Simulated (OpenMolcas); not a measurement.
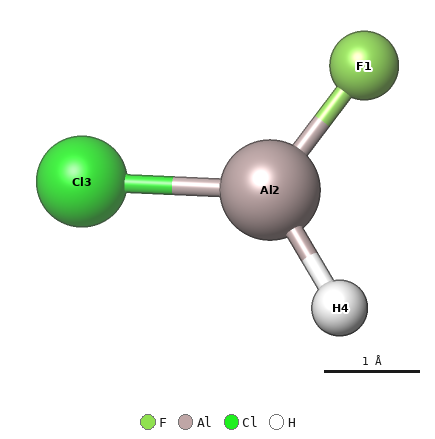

Figure 1. The input geometry (ball-and-stick view, seen at a tilt; atoms are numbered from 1 in the order of the input). Sticks mark near contacts. Bond lengths as drawn: Al–Cl 2.02 Å, Al–F 1.65 Å and Al–H 1.51 Å.

# Single-point calculation, with input and output: AlHClF (charge +1)

System: AlHClF, charge +1, multiplicity 2.
Method: CASPT2/STO-3G (OpenMolcas 26.06).

The geometry is that of the parent species in another charge or spin state. The geometry comes from this level: GFN2-xTB.

**Input**
```
* AlClFH CASPT2
>>> EXPORT MOLCAS_PRINT=2
&GATEWAY
BasLib = $CurrDir
Coord
4
angstrom
F        0.511540      -0.961280       1.247950
Al       0.062570       0.041320       0.018420
Cl      -1.614690      -0.246020      -1.063620
H        1.040570       1.165980      -0.202740
Basis = STO-3G
Group = NoSym
&SEWARD
&RASSCF
FileOrb = $CurrDir/step2.RasOrb
Spin = 2
Nactel = 3 0 0
Inactive = 18
Ras2 = 3
OrbListing = Nothing
&CASPT2
Imaginary = 0.1
Frozen = 11
```

Hardware: 1 thread of Intel Xeon @ 2.90GHz (Ice Lake), 32 GiB of memory available, shared host.

Launched with:
```bash
export MOLCAS_MEM=1860
pymolcas step3.inp > step3.log
```

**What the program printed**
```
--- Start Module: gateway ---

                                              &GATEWAY

                       available to each process: 1.9 GB of memory, 1 thread

 Basis Set     1 Label: F.STO-3G
 Basis set is read from library:.
 basistype.tbl is not found

 Basis Set     2 Label: AL.STO-3G
 Basis set is read from library:.
 basistype.tbl is not found

 Basis Set     3 Label: CL.STO-3G
 Basis set is read from library:.
 basistype.tbl is not found

 Basis Set     4 Label: H.STO-3G
 Basis set is read from library:.
 basistype.tbl is not found

++    Symmetry information:
      ---------------------

                    Character Table for C1

                             E
                    a        1  x, y, xy, Rz, z, xz, Ry, yz, Rx, I
--

++    Basis set information:
      ----------------------

      Basis set label: F.STO-3G.........

      Electronic valence basis set:
      ------------------
      Associated Effective Charge   9.000000 au
      Associated Actual Charge      9.000000 au
      Nuclear Model: Point charge

      Shell  nPrim  nBasis  Cartesian Spherical Contaminant
         s       6       2        X
         p       3       1        X

      Basis set label: AL.STO-3G.........

      Electronic valence basis set:
      ------------------
      Associated Effective Charge  13.000000 au
      Associated Actual Charge     13.000000 au
      Nuclear Model: Point charge

      Shell  nPrim  nBasis  Cartesian Spherical Contaminant
         s       9       3        X
         p       6       2        X

      Basis set label: CL.STO-3G.........

      Electronic valence basis set:
      ------------------
      Associated Effective Charge  17.000000 au
      Associated Actual Charge     17.000000 au
      Nuclear Model: Point charge

      Shell  nPrim  nBasis  Cartesian Spherical Contaminant
         s       9       3        X
         p       6       2        X

      Basis set label: H.STO-3G.........

      Electronic valence basis set:
      ------------------
      Associated Effective Charge   1.000000 au
      Associated Actual Charge      1.000000 au
      Nuclear Model: Point charge

      Shell  nPrim  nBasis  Cartesian Spherical Contaminant
         s       3       1        X
--

++    Molecular structure info:
      -------------------------

                    ************************************************
                    **** Cartesian Coordinates / bohr, angstrom ****
                    ************************************************

     Center  Label                x              y              z                     x              y              z
        1      F1               0.966671      -1.816556       2.358284              0.511540      -0.961280       1.247950
        2      AL2              0.118240       0.078083       0.034809              0.062570       0.041320       0.018420
        3      CL3             -3.051322      -0.464910      -2.009951             -1.614690      -0.246020      -1.063620
        4      H4               1.966392       2.203383      -0.383123              1.040570       1.165980      -0.202740

                    ***************************************
                    *    InterNuclear Distances / bohr    *
                    ***************************************

               1 F1            2 AL2           3 CL3           4 H4
    1 F1       0.000000
    2 AL2      3.115771        0.000000
    3 CL3      6.087091        3.810775        0.000000
    4 H4       4.967360        2.847320        5.911329        0.000000

                    *******************************************
                    *    InterNuclear Distances / angstrom    *
                    *******************************************

               1 F1            2 AL2           3 CL3           4 H4
    1 F1       0.000000
    2 AL2      1.648795        0.000000
    3 CL3      3.221150        2.016575        0.000000
    4 H4       2.628614        1.506737        3.128141        0.000000
--

            Nuclear Potential Energy            129.93286835 au

--- Stop Module: gateway /rc=_RC_ALL_IS_WELL_ ---

--- Start Module: seward ---

                                              &SEWARD

                       available to each process: 1.9 GB of memory, 1 thread

               SEWARD will generate:
                  Multipole Moment integrals up to order  2
                  Kinetic Energy integrals
                  Nuclear Attraction integrals (point charge)
                  One-Electron Hamiltonian integrals
                  Velocity integrals
                  Orbital angular momentum around ( -1.0147  -0.5667  -0.3042 )
                  Velocity quadrupole around ( -1.0147  -0.5667  -0.3042 )
                  Two-Electron Repulsion integrals

                   Integrals are discarded if absolute value <: 1.00E-14
                   Integral cutoff threshold is set to       <: 1.00E-16

            Nuclear Potential Energy            129.93286835 au

      Basis set specifications :
      Symmetry species         a
      Basis functions           24

--- Stop Module: seward /rc=_RC_ALL_IS_WELL_ ---

--- Start Module: rasscf ---

                                              &RASSCF

                       available to each process: 1.9 GB of memory, 1 thread

      Header of the ONEINT file:
      --------------------------

      OrdInt status: non-squared

      Cartesian coordinates in angstrom:
      -----------------------------------------------------
      No.  Label        X            Y            Z
      -----------------------------------------------------
       1   F1         0.51154000  -0.96128000   1.24795000
       2   AL2        0.06257000   0.04132000   0.01842000
       3   CL3       -1.61469000  -0.24602000  -1.06362000
       4   H4         1.04057000   1.16598000  -0.20274000
      -----------------------------------------------------
      Nuclear repulsion energy =  129.93286835

++    Wave function specifications:
      -----------------------------

      Number of closed shell electrons          36
      Number of electrons in active shells       3
      Max number of holes in RAS1 space          0
      Max nr of electrons in RAS3 space          0
      Number of inactive orbitals               18
      Number of active orbitals                  3
      Number of secondary orbitals               3
      Spin quantum number                      0.5
      State symmetry                             1
--

++    Orbital specifications:
      -----------------------

      Symmetry species                           1
                                                 a
      Frozen orbitals                            0
      Inactive orbitals                         18
      Active orbitals                            3
      RAS1 orbitals                              0
      RAS2 orbitals                              3
      RAS3 orbitals                              0
      Secondary orbitals                         3
      Deleted orbitals                           0
      Number of basis functions                 24
--

++    CI expansion specifications:
      ----------------------------

      Number of CSFs                             8
      Number of determinants                     9
      Number of root(s) required                 1
      Root chosen for geometry opt.              1
      CI root used                               1

      highest root included in the CI            1
      max. size of the explicit Hamiltonian      8
--

++    Optimization specifications:
      ----------------------------

      RASSCF algorithm: Conventional
      Maximum number of macro iterations       200
      Maximum number of SX iterations          100
      Threshold for RASSCF energy            1.000E-08
      Threshold for max MO rotation          1.000E-01
      Threshold for max BLB element          1.000E-04
      Level shift parameter                  5.000E-01
      Make Quasi-Newton update
--

      The MO-coefficients are taken from the file:
      step2.RasOrb
      Title: RASSCF average (pseudo-natural) orbitals

      Total molecular charge    1.00

      ************************************************************************************************************************
      *                                            Wave function control section                                             *
      ************************************************************************************************************************

                                         RASSCF iterations: Energy and convergence statistics
                                         ----------------------------------------------------

          iter iter root      energy       change     param      element    value   shift minimum  type update hh:mm:ss
 Nr of preliminary CI iterations:   1
        1   1    4    1  -792.06079678    0.00E+00   3.25E-05   15  20 1 -3.01E-05   0.56   0.00    SX    NO    0:00:00
        2   1    4    1  -792.06079678   -3.21E-09   3.20E-05   15  20 1 -2.96E-05   0.56   0.00    SX    NO    0:00:00
        3   1    4    1  -792.06079679   -2.33E-09   3.16E-05   15  20 1 -2.93E-05   0.56   0.00    SX    NO    0:00:00
        4   1    3    1  -792.06079679   -2.04E-09   3.13E-05   15  20 1 -2.89E-05   0.56   0.00    SX    NO    0:00:00
      Convergence after  4 iterations
        5   1    3    1  -792.06079679   -1.91E-09   3.13E-05   15  20 1 -2.86E-05   0.56   0.00    SX    NO    0:00:00

      ************************************************************************************************************************
                                                      Wave function printout:
                       occupation of active orbitals, and spin coupling of open shells (u,d: Spin up or down)
      ************************************************************************************************************************

      Note: transformation to natural orbitals
      has been made, which may change the order of the CSFs.

      printout of CI-coefficients larger than  0.05 for root  1
      energy=    -792.060797
      conf/sym  111     Coeff  Weight
             1  2u0   0.99189 0.98384
             8  0u2   0.11711 0.01371

      Natural orbitals and occupation numbers for root  1
      sym 1:   1.969009   1.000626   0.030365

      ************************************************************************************************************************
      *                                                    Final results                                                     *
      ************************************************************************************************************************

++    Final optimization conditions:
      ------------------------------

      Average CI energy                            -792.06079679
      RASSCF energy for state  1                   -792.06079679
      Super-CI energy                                -0.00000000
      RASSCF energy change                           -0.00000000
      Max change in MO coefficients               2.485E-05
      Max non-diagonal density matrix element     3.127E-05
      Maximum BLB matrix element                 -2.863E-05
      (orbital pair  15,  20 in symmetry   1)
      Norm of electronic gradient            2.954E-05
--

      Final state energy(ies):
      ------------------------

::    RASSCF root number  1 Total energy:   -792.06079679
      Von Neumann Entropy (Root   1) =  0.61377

      Mulliken population analysis for root number:  1
      -----------------------------------------------

++    Molecular charges:
      ------------------

      Mulliken charges per centre
      ---------------------------

                F1      AL2     CL3     H4
      Total    8.7976 11.7940 17.3151  1.0933

      N-E      0.2024  1.2060 -0.3151 -0.0933

      Total electronic charge=   39.000000

      Total            charge=    1.000000
--

      Expectation values of various properties for root number:  1
      -----------------------------------------------------------

++    Molecular properties:
      ---------------------

      Charge (e):
                      =    1.0000
      Dipole Moment (debye):
      Origin of the operator (angstrom)=   -0.5370   -0.2999   -0.1610
                   X=  5.1684E+00               Y= -3.7155E-01               Z=  4.4562E+00           Total=  6.8343E+00
      Center of Charge (angstrom)
                     X=    0.53904899               Y=   -0.37721826               Z=    0.76680255
      Quadrupole Moment (debye*angstrom):
      Origin of the operator (angstrom)=   -0.5370   -0.2999   -0.1610
                  XX= -2.2721E+01              XY= -1.3799E+00              XZ=  5.5864E-01              YY= -2.2851E+01
                  YZ= -2.2157E-01              ZZ= -2.1231E+01
      In traceless form (debye*angstrom)
                  XX= -6.8051E-01              XY= -2.0699E+00              XZ=  8.3796E-01              YY= -8.7516E-01
                  YZ= -3.3235E-01              ZZ=  1.5557E+00
--

      Mulliken spin population analysis for root number:  1
      ---------------------------------------------------

++    Molecular charges:
      ------------------

      Mulliken spin population per centre
      ---------------------------

                F1      AL2     CL3     H4
      Total    0.9654 -0.0252  0.0099  0.0499

      Total electronic spin=    1.000000
--

      Average orbitals are written to the RASORB file
      Natural orbitals for root   1 are written to the RASORB.1 file
      Spin density orbitals for root   1 are written to the SPDORB.1 file

--- Stop Module: rasscf /rc=_RC_ALL_IS_WELL_ ---

--- Start Module: caspt2 ---

                                              &CASPT2

                       available to each process: 1.9 GB of memory, 1 thread

 ###############################################################################
 ###    WARNING: User changed nr of frozen orbitals.                         ###
 ###############################################################################

++    Wave function specifications:
      -----------------------------

      Number of closed shell electrons          14
      Number of electrons in active shells       3
      Max number of holes in RAS1 space          0
      Max number of electrons in RAS3 space      0
      Number of inactive orbitals                7
      Number of active orbitals                  3
      Number of secondary orbitals               3
      Spin quantum number                      0.5
      State symmetry                             1
      Number of CSFs                             8
      Number of CASSCF root(s) available         1
      CASPT2 state passed to geometry opt.       1
      A file JOBMIX will be created
      This is a CASSCF or RASSCF reference function
--

++    Orbital specifications:
      -----------------------

      Symmetry species                           1
                                                 a
      Frozen orbitals                           11
      Inactive orbitals                          7
      Active orbitals                            3
      Secondary orbitals                         3
      Deleted orbitals                           0
      Number of basis functions                 24
--

++    CASPT2 specifications:
      ----------------------

      Type of calculation                        SS-CASPT2
      Fock operator                              state-specific
      IPEA shift                                 0.25
      Real shift                                 0.00
      Imaginary shift                            0.10
      The input orbitals will be transformed to quasi-canonical
--

--------------------------------------------------------------------------------
 Estimated memory requirements:
  POLY3 :                   250248
  RHS:                      251265
  SIGMA :                   251512
  PRPCTL:                        0
 Available workspace:    232490946

++ CASPT2 computation for group   1

********************************************************************************
 Multi-State initialization phase begins for group   1
--------------------------------------------------------------------------------
********************************************************************************
 Compute H0 matrices for state    1
--------------------------------------------------------------------------------
--------------------------------------------------------------------------------
 H0 matrices have been computed.

********************************************************************************
  CASPT2 EQUATION SOLUTION
--------------------------------------------------------------------------------

  Total nr of CASPT2 parameters:
   Before reduction:        1785
   After  reduction:        1461

 Variance of |WF0>:       0.0457624506

 The contributions to the second order correlation energy in atomic units.
-----------------------------------------------------------------------------------------------------------------------------
  IT.      VJTU        VJTI        ATVX        AIVX        VJAI        BVAT        BJAT        BJAI        TOTAL       RNORM
-----------------------------------------------------------------------------------------------------------------------------
   1    -0.000326   -0.000310   -0.000149   -0.002790   -0.003430   -0.000749   -0.001396   -0.014657   -0.023807    0.002865
   2    -0.000327   -0.000321   -0.000149   -0.002804   -0.003439   -0.000755   -0.001411   -0.014765   -0.023972    0.000355
   3    -0.000326   -0.000321   -0.000149   -0.002804   -0.003437   -0.000755   -0.001412   -0.014758   -0.023964    0.000050
   4    -0.000326   -0.000321   -0.000149   -0.002803   -0.003437   -0.000755   -0.001412   -0.014757   -0.023961    0.000005
-----------------------------------------------------------------------------------------------------------------------------

  FINAL CASPT2 RESULT:

      Reference energy:        -792.0607967904
      E2 (Non-variational):      -0.0239615443
      Shift correction:          -0.0000843664
      E2 (Variational):          -0.0240459107
      Total energy:            -792.0848427011
      Residual norm:              0.0000007511
      Reference weight:           0.98625

      Contributions to the CASPT2 correlation energy
      Active & Virtual Only:         -0.0009047419
      One Inactive Excited:          -0.0045411212
      Two Inactive Excited:          -0.0185156812

++ Denominators, etc.
--------------------------------------------------------------------------------------------------------------
 Report on small energy denominators, large coefficients, and large energy contributions.
CASE  SYMM ACTIVE-MIX  NON-ACTIVE INDICES          DENOMINATOR     RHS VALUE       COEFFICIENT     CONTRIBUTION
VJTU     1  Mu1.0001  In1.016                       0.06096693      0.00011672     -0.00190870     -0.00000022
VJTU     1  Mu1.0001  In1.017                      -0.00937405      0.00011626      0.00015934      0.00000002
VJTU     1  Mu1.0001  In1.018                      -0.01071875     -0.00000094     -0.00000090      0.00000000
BJAIP    1  Se1.023 In1.016 Se1.023 In1.016         1.71741164      0.04652093     -0.02921793     -0.00135925
BJAIP    1  Se1.024 In1.016 Se1.024 In1.016         1.94903963      0.04863947     -0.02538433     -0.00123468
--

   (Skipping property calculation,
    use PROP keyword to activate)
--

  Total CASPT2 energies:
::    CASPT2 Root  1     Total energy:   -792.08484270

  A NEW JOBIPH FILE NAMED 'JOBMIX' IS PREPARED.
********************************************************************************
--- Stop Module: caspt2 /rc=_RC_ALL_IS_WELL_ ---

.##################.
.# Happy landing! #.
.##################.

    Timing: Wall=1.65 User=1.27 System=0.36
```

**Summary**

| quantity | value |
| --- | --- |
| outcome | converged |
| total energy | −792.084843 hartree |
| CASSCF energy | −792.060797 hartree |
| basis functions | 24 |
| wall time | 1.9 s |
| peak memory | 0.37 GiB |
